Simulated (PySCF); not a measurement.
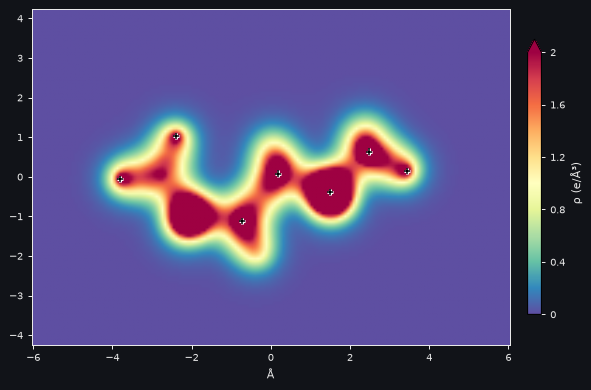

The total electron density on a plane through atoms (crosses mark nuclei in the plane).

All numbers below come from PySCF, PBE0/pcSseg-1, SCF density, gas phase, non-relativistic.

Candidates:
A. C5H12O3 (SMILES COCC(OC)OC)
B. H7PSSi2 (SMILES [SiH3]S[SiH2]P)
C. C4H8NPSi2 (SMILES [SiH3]c1cpcc([SiH3])n1)

Question: Which candidate gave the map?

Answer: Candidate A: C5H12O3 on the plane of atoms O5, C6 and H16, which holds C, O and H. C–O (1.40 Å): ρ is about 2.1 e/Å³ halfway, with its minimum of 1.9 e/Å³ about 0.5 Å from C. C–C (1.55 Å): the density is about 1.7 e/Å³ at the midpoint.

Run times: 3 timed runs behind this (PBE0/pcSseg-1 NMR shielding; inputs of 11 to 20 atoms) took 13 to 41 s of wall time each, on one thread of Arm Neoverse V1 or Arm Neoverse V2. The hosts were shared with other jobs, which can slow a run.
